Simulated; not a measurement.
# Squeezing and shearing wurtzite SiC, size series (200 atoms): runs compared

Aim: relax wurtzite SiC, size series (200 atoms), then change its volume and shape to read moduli from the stress.

Computed with an electronic-structure code: Kohn-Sham DFT, PBE, PAW (set soft_1), plane waves.

## (1) The cell as built

The cell holds 200 atoms: 100 Si and 100 C. Cell: a = 15.380 Å, b = 15.380 Å, c = 10.096 Å, α = 90.0°, β = 90.0°, γ = 120.0°. It derives from SiC (wurtzite), repeated 5×5×2. Wurtzite SiC (a = 3.076 Å, c = 5.048 Å), 5 x 5 x 2 conventional cells; every coordinate displaced by a Gaussian of 0.08 Å.

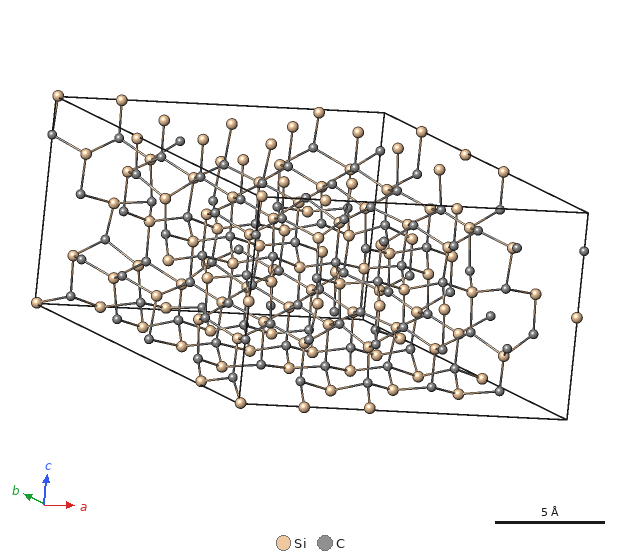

The cell as built. Bonds to atoms that aren't drawn are left out. Some periodic images of atoms are drawn too.

What the set-up can't give: Sampling is at Γ alone.

## (2) The reference run

The reference is a single point at the end of the relaxation.

Every strained cell starts from the geometry of this run, and its atoms are relaxed with the cell held.

Its input, with most atom lines left out:

```yaml
crystal:
  lattice:
    - [15.45972, 0.0, 0.0]
    - [-7.72986, 13.3885, 0.0]
    - [0.0, 0.0, 10.15427]
  atoms:
    - { symbol: Si, position: [0.99961, 0.9999, 0.00081] }
    - { symbol: C, position: [0.06628, 0.13323, 0.06267] }
    - { symbol: Si, position: [0.06628, 0.13323, 0.25081] }
    - { symbol: C, position: [0.99961, 0.9999, 0.31267] }
    - { symbol: Si, position: [0.99961, 0.9999, 0.50081] }
    - { symbol: C, position: [0.06628, 0.13323, 0.56267] }
    - { symbol: Si, position: [0.06628, 0.13323, 0.75081] }
    [... atom lines 8 to 200 left out ...]
kpoints:
  mp_grid: { grid: [1, 1, 1] }
hamiltonian:
  xc: pbe
  pseudopotentials: { kind: paw, paw: { folder: soft_1 } }
scf:
  occupations: { method: fixed }
output:
  forces: true
  stress: true
  populations: true
  dos:
    method: { smearing: { sigma: 0.08 } }
    de: 0.1
    projected: { site_lists: { C: [C], Si: [Si] } }
  eigenvalues: true
  write_density: true
  write_potential: true
  volumetric_format: npy
  elf: true
```

- free energy per atom: -443.5710 eV/atom
- r.m.s. force component: 0.00037 eV/Å
- pressure: -0.002053 GPa

Filled and empty levels are parted by 2.92 eV at Γ alone; the mesh holds the band edges only if they fold onto it, so the gap at this level can be narrower or closed, while semilocal functionals tend to narrow gaps against experiment.

## (3) The runs

Each row is one run, on 4 threads of AMD EPYC 9B14 (Zen 4), shared host. The free energy is the program's total, comparable only between runs with the same functional, potentials and atoms.

```
                                 run  atoms    outcome  ionic steps, all passes  free energy (eV)     time  host memory (GiB)
           Single point at the start    200  converged                        -        -88664.187     30 s                3.2
              Cell and atoms relaxed    200  converged                        7        -88714.205  2.3 min                3.2
Single point at the relaxed geometry    200  converged                        -        -88714.205     47 s                3.3
                         Volume -3 %    200  converged                        2        -88712.886     51 s                3.2
                         Volume +3 %    200  converged                        2        -88712.999     53 s                3.3
                         Volume -6 %    200  converged                        2        -88708.625     50 s                3.1
                         Volume +6 %    200  converged                        2        -88709.626     53 s                3.4
                        Volume -10 %    200  converged                        2        -88697.571     47 s                3.0
            Stretched by 1 % along x    200  converged                        2        -88713.875     62 s                3.4
           Compressed by 1 % along x    200  converged                        3        -88713.878     85 s                3.4
                Sheared by 2 % in xy    200  converged                        3        -88713.694     74 s                3.2
```

In some runs the program notes that positions were snapped to a detected symmetry, the SCF threshold is loose for the stress and the atoms just miss a symmetry operation.

## (4) Pressure against volume

Atoms are relaxed at each volume, in the scaled cell.

```
volume change (%)  volume (Å³/atom)  energy change (meV/atom)  pressure (GPa)  largest move on relaxing (Å)  bonds  gap (eV)
              -10             9.458                     83.17           27.63                          0.00    400                2.81
               -6             9.878                     27.90           14.92                          0.00    400                2.86
               -3            10.194                      6.59            6.91                          0.00    400                2.89
               +0            10.509                      0.00            0.00                             -    400                2.92
               +3            10.824                      6.03           -5.96                          0.00    400                2.91
               +6            11.139                     22.89          -11.09                          0.00    400                2.86
```

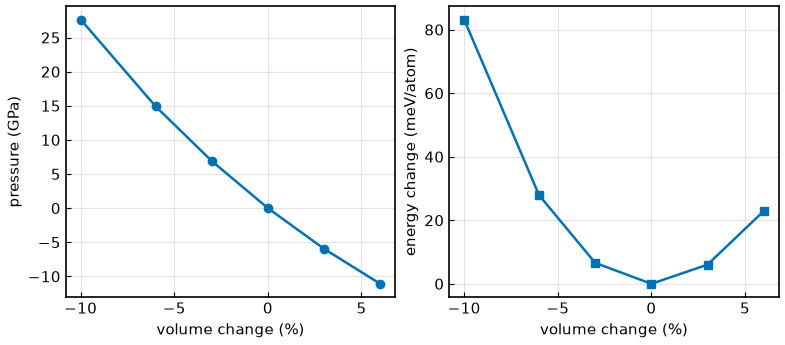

Pressure and energy against volume.

## (5) Uniaxial strain and shear

Stress (GPa, compression positive) less that of the relaxed cell, atoms relaxed:

```
                   strain      xx      yy      zz      xy  energy change (meV/atom)
 stretched by 1 % along x  -5.036  -0.901  -0.330   0.000                      1.65
compressed by 1 % along x   5.083   1.075   0.465   0.000                      1.64
     sheared by 2 % in xy  -0.027   0.109  -0.020  -3.876                      2.55
```

## (6) Findings

The bulk modulus, from the slope of pressure against ln V over the three points nearest the relaxed volume, is 214 GPa; a quadratic over all points gives a pressure derivative of about 4.2. The gap goes from 2.81 eV at the smallest volume to 2.86 eV at the largest, not monotonically (lowest 2.81, highest 2.92 eV), on the run's k-points. In the Cartesian axes of the cell, finite differences give C11 = 506, C12 = 98.8, C13 = 39.8 and C66 = 194 GPa (the shear of 2 % is the engineering strain, εxy = 0.01).

Caveats: Strains are finite and relaxations stop at the force tolerance of the input, which can leave moduli too stiff; they are those of a static cell at zero temperature. Volumes are changed with the cell's shape held, so in an anisotropic solid the modulus lies over the one under free hydrostatic load. The program notes that the SCF threshold of the relaxations is loose for the stress.

The DFT runs together took 11 min of wall time.

[Logs are printed without paths, hosts, clocks, repeated set-up lines and the standing remarks that a program may print on its own settings, such as how far it seeks lower states.]

[Hosts, paths, dates, database ids (printed as entryN), source tags and the programs' standing remarks are cut or masked in the printed files.]
